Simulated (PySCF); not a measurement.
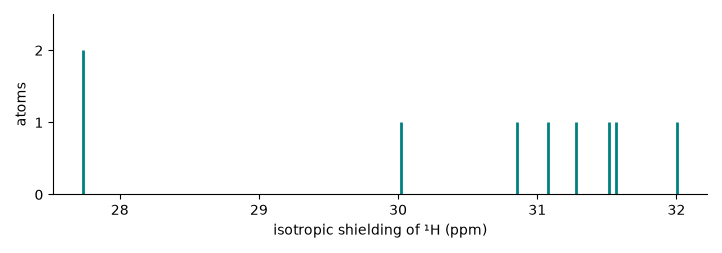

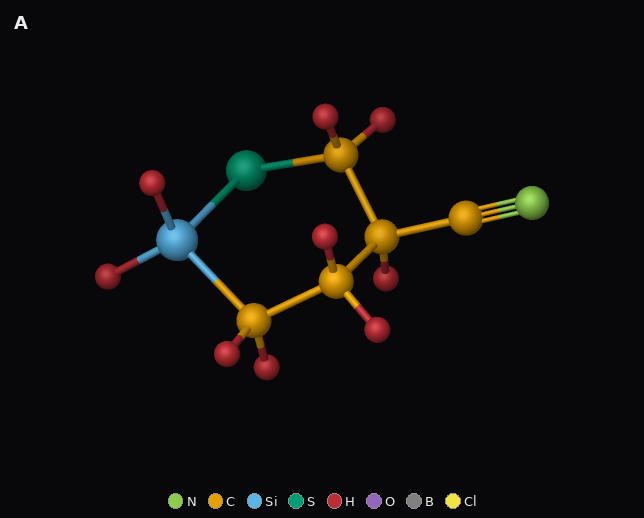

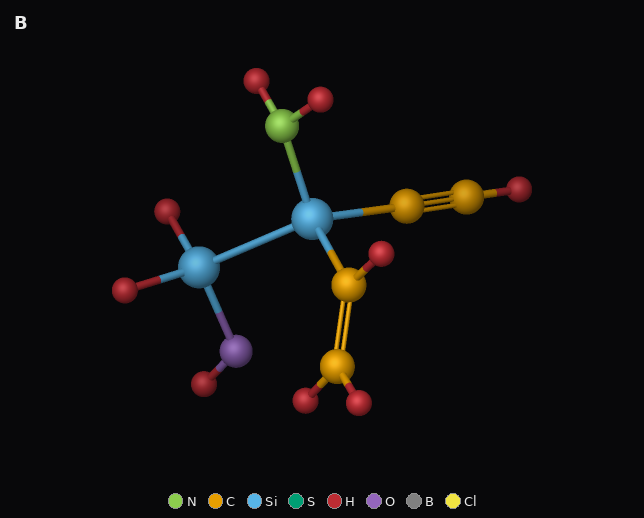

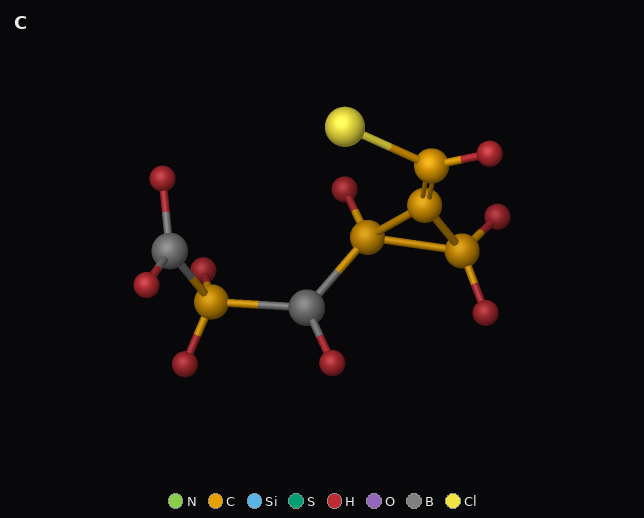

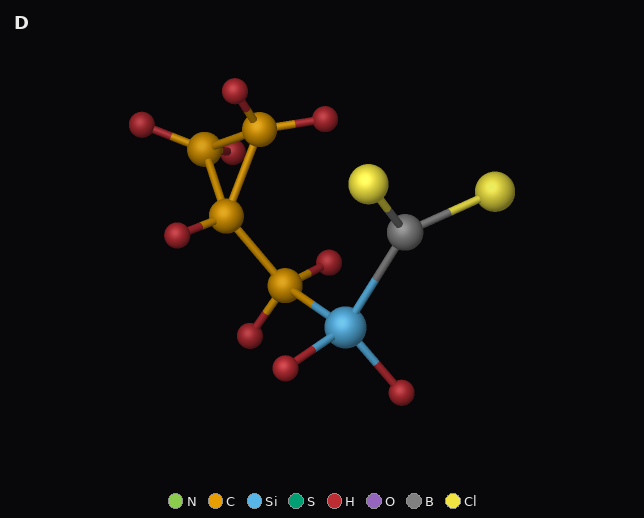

The sticks are computed shieldings of one of the molecules, for one fixed geometry (GFN2-xTB) with near-equal lines merged to their mean. Low shielding means a high chemical shift. Method: GIAO PBE0/pcSseg-1 NMR shielding, non-relativistic, gas phase (PySCF 2.14.0).

Which molecule gives this pattern?

Answer. D, `ClB(Cl)[SiH2]CC1CC1`. Its 9 H atoms give lines at 27.74 (2 atoms), 30.02, 30.86, 31.08, 31.28, 31.52, 31.57, 32.01 ppm.

The geometry is semi-empirical. Around B, Si such bond lengths and angles can be off by a tenth of an ångström or more and by several degrees, and values that hang on the shape move with them.

Timing: 4 timed runs behind this (PBE0/pcSseg-1 NMR shielding; inputs of 17 atoms) needed 64 s to 2.1 min of wall time each, on one thread of Intel Xeon at 2.5 GHz or Intel Xeon at 2.7 GHz. The hosts were shared, so the times are rough.
